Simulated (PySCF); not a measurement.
```
atom    x (Å)    y (Å)    z (Å)
   C  -2.1275   1.1618  -0.3024
   C  -1.8684  -0.3369  -0.1387
   C  -0.4588  -0.6065   0.0477
   C   0.7203  -0.8124   0.1983
  Si   2.5233  -1.0871   0.4385
   S   3.4887   0.8457   0.5578
   H  -1.7848   1.7036   0.5762
   H  -1.5971   1.5464  -1.1707
   H  -3.1915   1.3451  -0.4336
   H  -2.4165  -0.7185   0.7279
   H  -2.2161  -0.8768  -1.0248
   H   3.0842  -1.7848  -0.7155
   H   2.8272  -1.6963   1.7236
   H   3.0162   1.3163  -0.5861
```

Geometry: GFN2-xTB.

These are results of PBE0/pcSseg-1, SCF density, gas phase, non-relativistic (PySCF), not measurements.

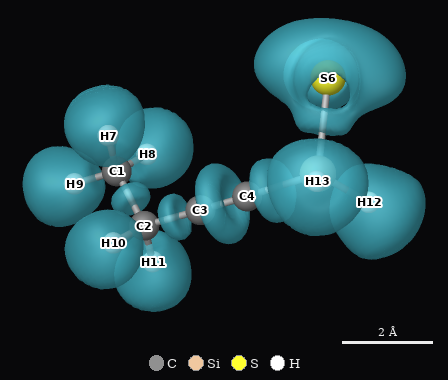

C4H8SSi (SMILES CCC#C[SiH2]S). Isosurface of the electron localisation function at 0.8 (cyan), seen at a tilt. Core shells and regions of very low density are left out.

> Where are the electrons localised?

At this value the surface marks out three regions between bonded C–C atoms (shared pairs), one region between bonded C–Si atoms (shared pairs), eight regions around hydrogen nuclei and one region on S in which the atom's valence shell and bonds are merged.

Values along some short contacts:
C–C (1.21 Å): the ELF peaks at about 0.85 between the atoms; a multiple bond. C–Si (1.84 Å): the ELF peaks at about 0.95 between the atoms: a covalent bond.

Time and hardware: the PBE0/pcSseg-1 NMR shielding run behind this (14 atoms in its input) took 21 s (wall time) on one thread of Arm Neoverse V2, with a peak memory of 0.72 GiB. The host was shared with other jobs, which can slow a run.
